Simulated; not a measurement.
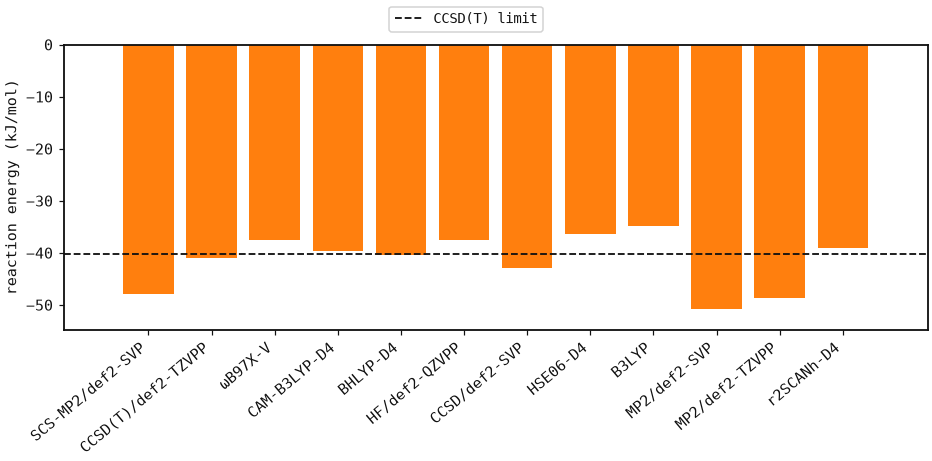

Electronic reaction energy of BSiH₄F (B[SiH2]F) + CH₄ClFSi (C[SiH](F)Cl) → CH₅BClFSi (BC[SiH](F)Cl) + SiH₃F (F[SiH3]) (SMILES in brackets) at several levels (functionals in def2-TZVPP unless a basis is named), isolated molecules at PBE0-D4 triple-zeta geometries, minima by their frequencies, no zero-point or thermal terms. The line is frozen-core CCSD(T) at the basis limit (MP2 extrapolated from triple and quadruple zeta, plus CCSD(T) less MP2 in a smaller set). No dispersion term is added to B3LYP. The distance of SCS-MP2/def2-SVP, CCSD(T)/def2-TZVPP, CCSD/def2-SVP, MP2/def2-SVP and MP2/def2-TZVPP to the limit includes basis error.

### What do zero-point energy and temperature add?

Zero-point change −1.8 kJ/mol; at 298.15 K and 1 bar the CCSD(T) limit plus thermal terms gives an enthalpy of reaction of −42.6 and a free energy of −38.4 kJ/mol (harmonic PBE0-D4 modes, ideal gas).

### Which level comes closest to the line (CCSD(T) limit), and which misses most?

Closest BHLYP-D4 (−40.3 kJ/mol), against −40.3 kJ/mol; farthest MP2/def2-SVP (−50.8 kJ/mol).

Known limits of this run: one conformer of each flexible molecule.
